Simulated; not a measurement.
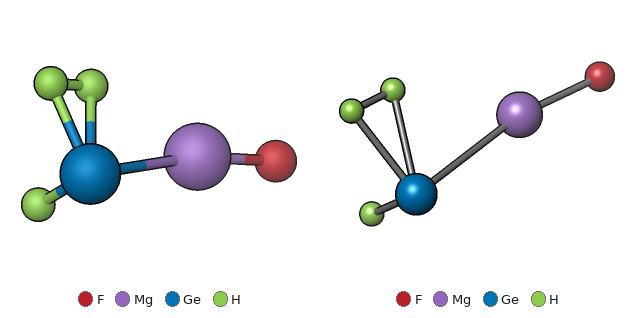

Both panels show the same species.

The geometry was computed by an optimisation with PBE-D4/def2-SVP. No frequency run is at hand to confirm it as a minimum.

Describe the molecule.

The molecule is FGeH3Mg.

Time and hardware: the calculation behind this (6 atoms in its input) took 65 s of wall time on 2 threads of Arm Neoverse V1. The host was shared, so the time is rough. The program was a development build.
